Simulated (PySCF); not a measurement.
## Run report: GaH2Cl2 (charge −1), frequency calculation (part 1 of 2)

System: GaH2Cl2, charge −1, SMILES [Cl][GaH2-][Cl].
Method: HF/BFD-VDZ, RHF, dispersion D4, core potentials bfd (PySCF 2.14.0).

The geometry was optimised with HF/BFD-VDZ symmetrised. Figures and captions count atoms from 1; the log counts them from 0 in places.

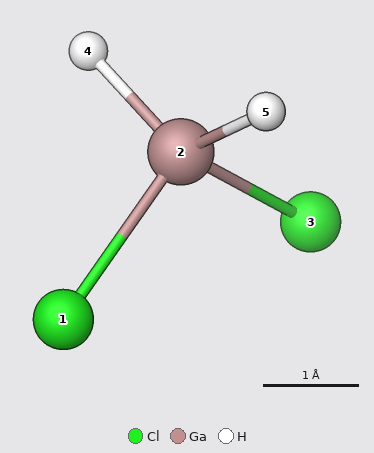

Fig. 1: The structure as given in the input (ball-and-stick view, seen at a tilt; atoms are numbered from 1 in the order of the input). Sticks mark near contacts.

Results in brief:

| quantity | value |
| --- | --- |
| outcome | converged |
| total energy | −32.910961 hartree |
| dispersion energy | −0.016696 hartree |
| basis functions | 49 |
| HOMO | −5.95 eV |
| LUMO | 5.68 eV |
| zero-point energy | 0.015898 hartree |
| wavenumbers, lowest and highest | 131 and 1851 cm⁻¹ |
| hardware | 1 thread of Arm Neoverse V1, 24 GiB of memory available, shared host |
| wall time | 43 s |
| peak memory | 0.31 GiB |

The input (job.py):
```python
from pyscf import gto, scf, symm
from pyscf.hessian import thermo

system = gto.M(
    atom='geometry.xyz',
    basis='bfd-vdz',
    verbose=4,
    charge=-1,
    ecp={'Cl': 'bfd', 'Ga': 'bfd', 'H': 'bfd'},
    max_memory=1860,
)

hf = scf.RHF(system)
hf = hf.density_fit()
hf.disp = 'd4'
hf.kernel()

etot = hf.e_tot
print('E(%s) = %.9f' % ('HF', etot))
hess = hf.Hessian().kernel()
modes = thermo.harmonic_analysis(system, hess)
thermo.dump_normal_mode(system, modes)
symm.geom.TOLERANCE = 1e-3  # for the symmetry number
th = thermo.thermo(hf, modes['freq_au'], 350, 101325)
thermo.dump_thermo(system, th)
```

File geometry.xyz:
```
5

Cl    -1.869722     0.351784    -0.304030
Ga     0.374130     0.331631    -0.427630
Cl     1.086827    -1.045739     1.198868
H      0.771795    -0.312981    -1.809026
H      0.885363     1.781879    -0.085083
```

Run as:
```bash
OMP_NUM_THREADS=1 python job.py
```

Log:
```
PySCF version 2.14.0

[INPUT] num. atoms = 5
[INPUT] num. electrons = 20
[INPUT] charge = -1
[INPUT] spin (= nelec alpha-beta = 2S) = 0
[INPUT] symmetry False subgroup None
[INPUT] Mole.unit = angstrom
[INPUT] Symbol           X                Y                Z      unit          X                Y                Z       unit  Magmom
[INPUT]  1 Cl    -1.869722000000   0.351784000000  -0.304030000000 AA   -3.533262509074   0.664775415004  -0.574533433652 Bohr   0.0
[INPUT]  2 Ga     0.374130000000   0.331631000000  -0.427630000000 AA    0.707003234984   0.626691764416  -0.808103582648 Bohr   0.0
[INPUT]  3 Cl     1.086827000000  -1.045739000000   1.198868000000 AA    2.053805374783  -1.976160307777   2.265532179505 Bohr   0.0
[INPUT]  4 H      0.771795000000  -0.312981000000  -1.809026000000 AA    1.458481174309  -0.591448372192  -3.418563692217 Bohr   0.0
[INPUT]  5 H      0.885363000000   1.781879000000  -0.085083000000 AA    1.673093590823   3.367263297114  -0.160783567856 Bohr   0.0

nuclear repulsion = 24.065904666458
number of shells = 21
number of NR pGTOs = 209
number of NR cGTOs = 49
basis = bfd-vdz
ecp = {'Cl': 'bfd', 'Ga': 'bfd', 'H': 'bfd'}

******** <class 'pyscf.df.df_jk.DFRHF'> ********
method = DFRHF
initial guess = minao
damping factor = 0
level_shift factor = 0
DIIS = <class 'pyscf.scf.diis.CDIIS'>
diis_start_cycle = 1
diis_space = 8
diis_damp = 0
SCF conv_tol = 1e-09
SCF conv_tol_grad = None
SCF max_cycles = 50
direct_scf = False
Set gradient conv threshold to 3.16228e-05
Initial guess from minao.
******** <class 'pyscf.df.df.DF'> ********
auxbasis = None
ETB for H: l = 0, exps = 0.0598 * 2^n , n = 0..7
ETB for H: l = 1, exps = 0.01894201678808252 * 2^n , n = 0..8
ETB for H: l = 2, exps = 0.006 * 2^n , n = 0..9
ETB for Ga: l = 0, exps = 0.063796 * 2^n , n = 0..9
ETB for Ga: l = 1, exps = 0.05886221844273286 * 2^n , n = 0..8
ETB for Ga: l = 2, exps = 0.05431 * 2^n , n = 0..8
ETB for Ga: l = 3, exps = 0.14072178516491324 * 2^n , n = 0..4
ETB for Ga: l = 4, exps = 0.364622 * 2^n , n = 0..0
ETB for Cl: l = 0, exps = 0.239888 * 2^n , n = 0..6
ETB for Cl: l = 1, exps = 0.18889907417454432 * 2^n , n = 0..7
ETB for Cl: l = 2, exps = 0.148748 * 2^n , n = 0..7
ETB for Cl: l = 3, exps = 0.44010341763726396 * 2^n , n = 0..3
ETB for Cl: l = 4, exps = 1.302142 * 2^n , n = 0..0

WARN: Even tempered Gaussians are generated as DF auxbasis for  H Ga Cl

Calc dispersion correction with DFTD4.
Parameters: xc=hf, atm=True
init E= -32.2470583254726
  HOMO = -0.36087832700893  LUMO = 0.022894929212655  gap/eV = 10.44300
cycle= 1 E= -32.8785170587304  delta_E= -0.631  |g|= 0.285  |ddm|= 4.45
  HOMO = -0.195760581419862  LUMO = 0.207550822622191  gap/eV = 10.97466
cycle= 2 E= -32.9086367632555  delta_E= -0.0301  |g|= 0.0759  |ddm|= 1.15
  HOMO = -0.217647607476167  LUMO = 0.208755445063708  gap/eV = 11.60302
cycle= 3 E= -32.9108050392175  delta_E= -0.00217  |g|= 0.0148  |ddm|= 0.235
  HOMO = -0.218888971057697  LUMO = 0.208815531723921  gap/eV = 11.63843
cycle= 4 E= -32.910957341303  delta_E= -0.000152  |g|= 0.00239  |ddm|= 0.12
  HOMO = -0.218440615913191  LUMO = 0.208912336775044  gap/eV = 11.62887
cycle= 5 E= -32.9109606352971  delta_E= -3.29e-06  |g|= 0.000768  |ddm|= 0.0102
  HOMO = -0.218467462806808  LUMO = 0.208893543997176  gap/eV = 11.62909
cycle= 6 E= -32.9109610212536  delta_E= -3.86e-07  |g|= 0.000136  |ddm|= 0.00582
  HOMO = -0.218477763730631  LUMO = 0.208898026971711  gap/eV = 11.62949
cycle= 7 E= -32.9109610361752  delta_E= -1.49e-08  |g|= 2.44e-05  |ddm|= 0.000889
  HOMO = -0.218479603655415  LUMO = 0.208897521467581  gap/eV = 11.62952
cycle= 8 E= -32.9109610366035  delta_E= -4.28e-10  |g|= 6.12e-06  |ddm|= 0.000164
  HOMO = -0.218479038329478  LUMO = 0.208897717462391  gap/eV = 11.62951
Extra cycle  E= -32.9109610366328  delta_E= -2.93e-11  |g|= 2.27e-06  |ddm|= 3.54e-05
converged SCF energy = -32.9109610366328
E(HF) = -32.910961037
Calc dispersion correction with DFTD4.
Parameters: xc=hf, atm=True

WARN: DFTD4 does not support analytical Hessian, using finite difference.

WARN: Mole.unit (angstrom) is changed to Bohr

New geometry
   1 Cl    -1.869716708228   0.351784000000  -0.304030000000 AA   -3.533252509074   0.664775415004  -0.574533433652 Bohr
   2 Ga     0.374130000000   0.331631000000  -0.427630000000 AA    0.707003234984   0.626691764416  -0.808103582648 Bohr
   3 Cl     1.086827000000  -1.045739000000   1.198868000000 AA    2.053805374783  -1.976160307777   2.265532179505 Bohr
   4 H      0.771795000000  -0.312981000000  -1.809026000000 AA    1.458481174309  -0.591448372192  -3.418563692217 Bohr
   5 H      0.885363000000   1.781879000000  -0.085083000000 AA    1.673093590823   3.367263297114  -0.160783567856 Bohr
New geometry
   1 Cl    -1.869727291772   0.351784000000  -0.304030000000 AA   -3.533272509074   0.664775415004  -0.574533433652 Bohr
   2 Ga     0.374130000000   0.331631000000  -0.427630000000 AA    0.707003234984   0.626691764416  -0.808103582648 Bohr
   3 Cl     1.086827000000  -1.045739000000   1.198868000000 AA    2.053805374783  -1.976160307777   2.265532179505 Bohr
   4 H      0.771795000000  -0.312981000000  -1.809026000000 AA    1.458481174309  -0.591448372192  -3.418563692217 Bohr
   5 H      0.885363000000   1.781879000000  -0.085083000000 AA    1.673093590823   3.367263297114  -0.160783567856 Bohr
New geometry
   1 Cl    -1.869722000000   0.351789291772  -0.304030000000 AA   -3.533262509074   0.664785415004  -0.574533433652 Bohr
   2 Ga     0.374130000000   0.331631000000  -0.427630000000 AA    0.707003234984   0.626691764416  -0.808103582648 Bohr
   3 Cl     1.086827000000  -1.045739000000   1.198868000000 AA    2.053805374783  -1.976160307777   2.265532179505 Bohr
   4 H      0.771795000000  -0.312981000000  -1.809026000000 AA    1.458481174309  -0.591448372192  -3.418563692217 Bohr
   5 H      0.885363000000   1.781879000000  -0.085083000000 AA    1.673093590823   3.367263297114  -0.160783567856 Bohr
New geometry
   1 Cl    -1.869722000000   0.351778708228  -0.304030000000 AA   -3.533262509074   0.664765415004  -0.574533433652 Bohr
   2 Ga     0.374130000000   0.331631000000  -0.427630000000 AA    0.707003234984   0.626691764416  -0.808103582648 Bohr
   3 Cl     1.086827000000  -1.045739000000   1.198868000000 AA    2.053805374783  -1.976160307777   2.265532179505 Bohr
   4 H      0.771795000000  -0.312981000000  -1.809026000000 AA    1.458481174309  -0.591448372192  -3.418563692217 Bohr
   5 H      0.885363000000   1.781879000000  -0.085083000000 AA    1.673093590823   3.367263297114  -0.160783567856 Bohr
New geometry
   1 Cl    -1.869722000000   0.351784000000  -0.304024708228 AA   -3.533262509074   0.664775415004  -0.574523433652 Bohr
   2 Ga     0.374130000000   0.331631000000  -0.427630000000 AA    0.707003234984   0.626691764416  -0.808103582648 Bohr
   3 Cl     1.086827000000  -1.045739000000   1.198868000000 AA    2.053805374783  -1.976160307777   2.265532179505 Bohr
   4 H      0.771795000000  -0.312981000000  -1.809026000000 AA    1.458481174309  -0.591448372192  -3.418563692217 Bohr
   5 H      0.885363000000   1.781879000000  -0.085083000000 AA    1.673093590823   3.367263297114  -0.160783567856 Bohr
New geometry
   1 Cl    -1.869722000000   0.351784000000  -0.304035291772 AA   -3.533262509074   0.664775415004  -0.574543433652 Bohr
   2 Ga     0.374130000000   0.331631000000  -0.427630000000 AA    0.707003234984   0.626691764416  -0.808103582648 Bohr
   3 Cl     1.086827000000  -1.045739000000   1.198868000000 AA    2.053805374783  -1.976160307777   2.265532179505 Bohr
   4 H      0.771795000000  -0.312981000000  -1.809026000000 AA    1.458481174309  -0.591448372192  -3.418563692217 Bohr
   5 H      0.885363000000   1.781879000000  -0.085083000000 AA    1.673093590823   3.367263297114  -0.160783567856 Bohr
New geometry
   1 Cl    -1.869722000000   0.351784000000  -0.304030000000 AA   -3.533262509074   0.664775415004  -0.574533433652 Bohr
   2 Ga     0.374135291772   0.331631000000  -0.427630000000 AA    0.707013234984   0.626691764416  -0.808103582648 Bohr
   3 Cl     1.086827000000  -1.045739000000   1.198868000000 AA    2.053805374783  -1.976160307777   2.265532179505 Bohr
   4 H      0.771795000000  -0.312981000000  -1.809026000000 AA    1.458481174309  -0.591448372192  -3.418563692217 Bohr
   5 H      0.885363000000   1.781879000000  -0.085083000000 AA    1.673093590823   3.367263297114  -0.160783567856 Bohr
New geometry
   1 Cl    -1.869722000000   0.351784000000  -0.304030000000 AA   -3.533262509074   0.664775415004  -0.574533433652 Bohr
   2 Ga     0.374124708228   0.331631000000  -0.427630000000 AA    0.706993234984   0.626691764416  -0.808103582648 Bohr
   3 Cl     1.086827000000  -1.045739000000   1.198868000000 AA    2.053805374783  -1.976160307777   2.265532179505 Bohr
   4 H      0.771795000000  -0.312981000000  -1.809026000000 AA    1.458481174309  -0.591448372192  -3.418563692217 Bohr
   5 H      0.885363000000   1.781879000000  -0.085083000000 AA    1.673093590823   3.367263297114  -0.160783567856 Bohr
New geometry
   1 Cl    -1.869722000000   0.351784000000  -0.304030000000 AA   -3.533262509074   0.664775415004  -0.574533433652 Bohr
   2 Ga     0.374130000000   0.331636291772  -0.427630000000 AA    0.707003234984   0.626701764416  -0.808103582648 Bohr
   3 Cl     1.086827000000  -1.045739000000   1.198868000000 AA    2.053805374783  -1.976160307777   2.265532179505 Bohr
   4 H      0.771795000000  -0.312981000000  -1.809026000000 AA    1.458481174309  -0.591448372192  -3.418563692217 Bohr
   5 H      0.885363000000   1.781879000000  -0.085083000000 AA    1.673093590823   3.367263297114  -0.160783567856 Bohr
New geometry
   1 Cl    -1.869722000000   0.351784000000  -0.304030000000 AA   -3.533262509074   0.664775415004  -0.574533433652 Bohr
   2 Ga     0.374130000000   0.331625708228  -0.427630000000 AA    0.707003234984   0.626681764416  -0.808103582648 Bohr
   3 Cl     1.086827000000  -1.045739000000   1.198868000000 AA    2.053805374783  -1.976160307777   2.265532179505 Bohr
   4 H      0.771795000000  -0.312981000000  -1.809026000000 AA    1.458481174309  -0.591448372192  -3.418563692217 Bohr
   5 H      0.885363000000   1.781879000000  -0.085083000000 AA    1.673093590823   3.367263297114  -0.160783567856 Bohr
New geometry
   1 Cl    -1.869722000000   0.351784000000  -0.304030000000 AA   -3.533262509074   0.664775415004  -0.574533433652 Bohr
   2 Ga     0.374130000000   0.331631000000  -0.427624708228 AA    0.707003234984   0.626691764416  -0.808093582648 Bohr
   3 Cl     1.086827000000  -1.045739000000   1.198868000000 AA    2.053805374783  -1.976160307777   2.265532179505 Bohr
   4 H      0.771795000000  -0.312981000000  -1.809026000000 AA    1.458481174309  -0.591448372192  -3.418563692217 Bohr
   5 H      0.885363000000   1.781879000000  -0.085083000000 AA    1.673093590823   3.367263297114  -0.160783567856 Bohr
New geometry
   1 Cl    -1.869722000000   0.351784000000  -0.304030000000 AA   -3.533262509074   0.664775415004  -0.574533433652 Bohr
   2 Ga     0.374130000000   0.331631000000  -0.427635291772 AA    0.707003234984   0.626691764416  -0.808113582648 Bohr
   3 Cl     1.086827000000  -1.045739000000   1.198868000000 AA    2.053805374783  -1.976160307777   2.265532179505 Bohr
   4 H      0.771795000000  -0.312981000000  -1.809026000000 AA    1.458481174309  -0.591448372192  -3.418563692217 Bohr
   5 H      0.885363000000   1.781879000000  -0.085083000000 AA    1.673093590823   3.367263297114  -0.160783567856 Bohr
New geometry
   1 Cl    -1.869722000000   0.351784000000  -0.304030000000 AA   -3.533262509074   0.664775415004  -0.574533433652 Bohr
   2 Ga     0.374130000000   0.331631000000  -0.427630000000 AA    0.707003234984   0.626691764416  -0.808103582648 Bohr
   3 Cl     1.086832291772  -1.045739000000   1.198868000000 AA    2.053815374783  -1.976160307777   2.265532179505 Bohr
   4 H      0.771795000000  -0.312981000000  -1.809026000000 AA    1.458481174309  -0.591448372192  -3.418563692217 Bohr
   5 H      0.885363000000   1.781879000000  -0.085083000000 AA    1.673093590823   3.367263297114  -0.160783567856 Bohr
New geometry
   1 Cl    -1.869722000000   0.351784000000  -0.304030000000 AA   -3.533262509074   0.664775415004  -0.574533433652 Bohr
   2 Ga     0.374130000000   0.331631000000  -0.427630000000 AA    0.707003234984   0.626691764416  -0.808103582648 Bohr
   3 Cl     1.086821708228  -1.045739000000   1.198868000000 AA    2.053795374783  -1.976160307777   2.265532179505 Bohr
   4 H      0.771795000000  -0.312981000000  -1.809026000000 AA    1.458481174309  -0.591448372192  -3.418563692217 Bohr
   5 H      0.885363000000   1.781879000000  -0.085083000000 AA    1.673093590823   3.367263297114  -0.160783567856 Bohr
New geometry
   1 Cl    -1.869722000000   0.351784000000  -0.304030000000 AA   -3.533262509074   0.664775415004  -0.574533433652 Bohr
   2 Ga     0.374130000000   0.331631000000  -0.427630000000 AA    0.707003234984   0.626691764416  -0.808103582648 Bohr
   3 Cl     1.086827000000  -1.045733708228   1.198868000000 AA    2.053805374783  -1.976150307777   2.265532179505 Bohr
   4 H      0.771795000000  -0.312981000000  -1.809026000000 AA    1.458481174309  -0.591448372192  -3.418563692217 Bohr
   5 H      0.885363000000   1.781879000000  -0.085083000000 AA    1.673093590823   3.367263297114  -0.160783567856 Bohr
New geometry
   1 Cl    -1.869722000000   0.351784000000  -0.304030000000 AA   -3.533262509074   0.664775415004  -0.574533433652 Bohr
   2 Ga     0.374130000000   0.331631000000  -0.427630000000 AA    0.707003234984   0.626691764416  -0.808103582648 Bohr
   3 Cl     1.086827000000  -1.045744291772   1.198868000000 AA    2.053805374783  -1.976170307777   2.265532179505 Bohr
   4 H      0.771795000000  -0.312981000000  -1.809026000000 AA    1.458481174309  -0.591448372192  -3.418563692217 Bohr
```
